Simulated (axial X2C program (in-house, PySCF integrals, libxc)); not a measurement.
**Relativistic diatomic calculation for FrMg**

- system: FrMg. The reference is closed-shell FrMg⁺; the roots are the vertical energy changes on adding an electron to it, which gives states of FrMg. The distance is the PBE0 minimum at charge 0.
- method: EOM-EA-CCSD, two-component X2C with atomic mean-field Coulomb and Gaunt terms, Fr dyall-acv3z, Mg dyall-acv3z (cores contracted) (axial X2C program (in-house, PySCF integrals, libxc))

## Input file
```
{"zs": [87, 12], "q": 0, "bas": ["dyall-acv3z", "dyall-acv3z"], "r0": 3.62, "eom": "ea", "thr": -2.0, "nmax": 92, "grid": [1, 0.96, 1.045, 0.92, 1.09, 1.15]}
```

The line is the task of a batch: nuclear charges, charge, bases, a first guess of the distance and further settings. This report covers the levels named above. The log is that of the reference distance 4.352 Å.

Hardware: 1 thread of Arm Neoverse V2, 24 GiB of memory available, shared host.

The run was one of a batch that the task file lists, launched with:
```bash
python <driver script> task.json out
```

## Log
```
two-component X2C + atomic mean field  HF
basis functions 290  fitting functions 1317  grid points 5089
iter        total energy     max residual
   1     -24473.748582087     1.23e+00
   2     -24473.779522010     1.11e-02
   3     -24473.779882156     1.14e-02
   4     -24473.779904794     1.47e-03
   5     -24473.779908473     6.77e-04
   6     -24473.779908640     7.65e-05
   7     -24473.779908653     1.19e-05
   8     -24473.779908653     2.19e-06
   9     -24473.779908653     4.37e-07
converged
one-electron -33559.83665820  Coulomb 9432.40567332  exact exchange -448.29913401  xc functional 0.00000000  nuclear repulsion 126.94416549  atomic mean-field constant -24.99395525
correlated 10  virtual 392  natural virtual 92  E(MP2) -0.159396373  MP2 remainder -0.021373970
iter   CCSD correlation   residual
   1     -0.155295672   1.35e-01
   2     -0.162471269   5.90e-02
   3     -0.162547962   1.47e-02
   4     -0.162592677   3.04e-03
   5     -0.162599194   9.02e-04
   6     -0.162593723   3.30e-04
   7     -0.162593752   1.35e-04
   8     -0.162594543   4.06e-05
   9     -0.162594551   1.11e-05
(T) -0.003393547579994444  T1 0.0084  D1 0.0151  max T2 0.068
EOM-EA-CCSD roots
2*Omega      energy/Eh   energy/eV  one-particle weight
    1      -0.13736109     -3.7378      0.966
    1      -0.10234519     -2.7850      0.949
    1      -0.09030825     -2.4574      0.937
    1      -0.07700802     -2.0955      0.977
    1      -0.07362208     -2.0034      0.983
    3      -0.10034864     -2.7306      0.946
    3      -0.07434765     -2.0231      0.983
    3      -0.06297169     -1.7135      0.983
    3      -0.04116366     -1.1201      0.989
    5      -0.06294158     -1.7127      0.983
    5      -0.03025680     -0.8233      0.000
    7       0.03753409      1.0214      0.000
```

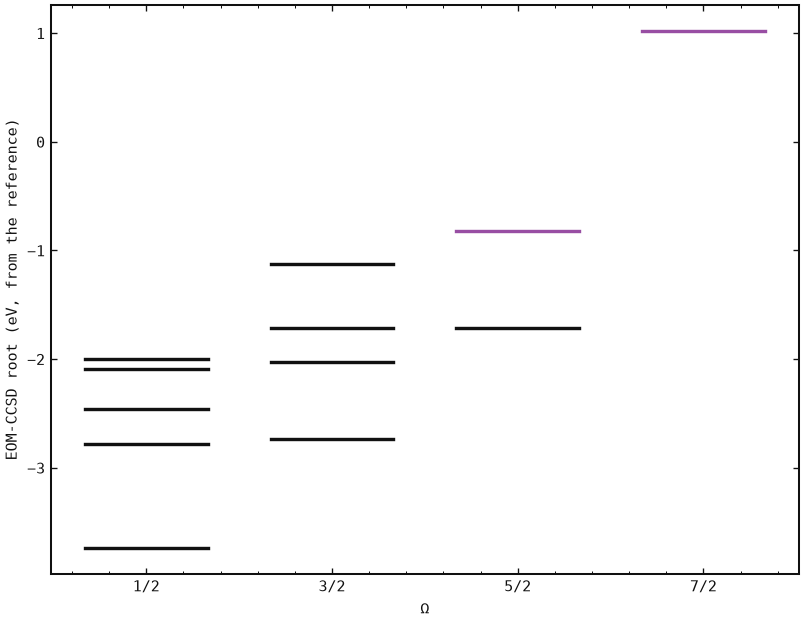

Figure 1. EOM-CCSD roots by Ω at 4.35 Å; roots whose one-particle weight is under 0.8 have the second colour. The lowest has Ω = 1/2 and lies at −3.738 eV, with one-particle weight 0.97. 2 of the 12 roots are less well described at this level.

## Summary

| quantity | value |
| --- | --- |
| outcome | converged |
| HF energy of the reference FrMg⁺ | −24473.77991 hartree |
| MP2 energy of the reference FrMg⁺ | −24473.93931 hartree |
| CCSD energy of the reference FrMg⁺ (with the MP2 share of the virtual spinors left out of the coupled-cluster step) | −24473.96388 hartree |
| CCSD(T) energy of the reference FrMg⁺ | −24473.96727 hartree |
| T1 diagnostic (spinor form; for a closed shell √2 times the usual value) | 0.008 |
| wall time | 9.2 s |
| peak memory | 0.82 GiB |
